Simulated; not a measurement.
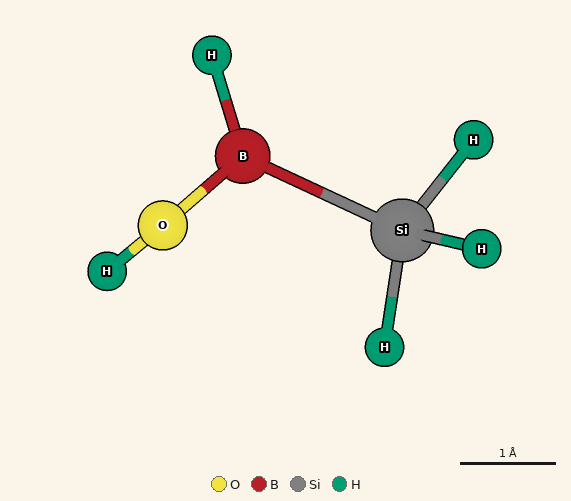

BSiH5O (coarse preliminary run), before the relaxation. The picture is a ball-and-stick view, seen at a tilt.

The start comes from a force field.

Theory: RKS PBE-D4/def2-SVP.

The input:
```yaml
crystal:
  periodic: [false, false, false]
  atoms:
    - {symbol: O, position_ang: [-1.578000, 0.803600, -0.591100]}
    - {symbol: B, position_ang: [-0.178000, 0.745800, -0.492300]}
    - {symbol: Si, position_ang: [0.588100, -0.591800, 0.648400]}
    - {symbol: H, position_ang: [-1.786900, 0.261700, -1.360800]}
    - {symbol: H, position_ang: [0.519800, 1.483200, -1.114200]}
    - {symbol: H, position_ang: [0.166700, -0.364700, 2.043200]}
    - {symbol: H, position_ang: [2.112800, -0.481400, 0.607100]}
    - {symbol: H, position_ang: [0.247600, -1.913600, 0.203900]}
basis:
  gaussian: {orbitals: def2-SVP}
hamiltonian: {xc: pbe, dispersion: d4}
relax: {f_tol: 0.03, max_steps: 200}
```

Command:
```bash
dft run in.yaml --threads 2 --pin off --events-out ev --progress --plain --max-ram 4352MiB
```

Q: Predict the outcome.

A: The atom that moves furthest after the best rigid fit is O1 (0.85 Å). By element the largest moves are O 0.85 Å, H 0.77 Å, B 0.17 Å, Si 0.14 Å. Some distances before and after: B2–Si3 1.918 → 2.034 Å, Si3–H8 1.436 → 1.507 Å, O1–B2 1.405 → 1.359 Å, B2–H5 1.191 → 1.227 Å. Bond angles that change, for instance: B2–O1–H4 104.4° → 112.6°, H6–Si3–H8 111.5° → 108.1°, B2–Si3–H8 111.3° → 113.8°. Among other motions, groups turn about O1–B2 by about 85°, B2–Si3 by about 60°. After 21 accepted moves (22 points after the start) the energy has fallen by 102.4 kJ/mol. Largest force component: 2 eV/Å at the start, 0.0044 eV/Å at the end. The line search rejected the trial step at point 18 of the run, counted from 0. The forces were under the threshold at step 9 (counted from 0), but the run went on from there. Cost: 22 s on 2 threads of Arm Neoverse V1, on a shared host.

History of the run:

```
step  E − E(0), kJ/mol  largest force component, eV/Å      note
   0              0.00                         2.0028          
   1            -29.82                         1.0966          
   2            -44.67                         2.6955          
   3            -66.19                         3.3636          
   4            -94.92                         0.8421          
   5            -99.91                         0.2627          
   6           -100.22                         0.0957          
   7           -100.29                         0.0408          
   8           -100.30                         0.0329          
   9           -100.32                         0.0032          
  10           -100.35                         0.1208          
  11           -100.41                         0.1058          
  12           -100.41                         0.2673          
  13           -100.63                         0.2382          
  14           -101.22                         0.0308          
  15           -101.33                         0.4596          
  16           -101.70                         0.2192          
  17           -102.10                         0.0099          
  18           -101.99                         0.2606  rejected
  19           -102.25                         0.0373          
  20           -102.27                         0.1361          
  21           -102.33                         0.0481          
  22           -102.35                         0.0044
```

Final geometry:

```xyz
8

O    -1.4000    0.2111   -1.1758
B    -0.3122    0.6411   -0.4844
Si    0.6724   -0.6640    0.7260
H    -1.8004    0.9149   -1.7212
H     0.0599    1.8053   -0.5930
H     0.6249   -0.1734    2.1542
H     2.1325   -0.7283    0.3448
H     0.1151   -2.0640    0.6936
```

The end point in the same view:

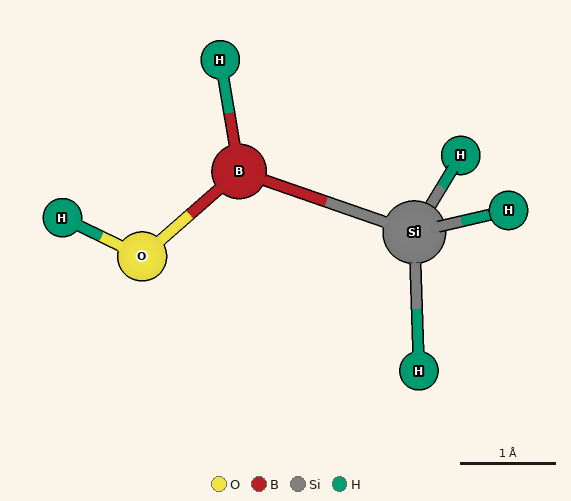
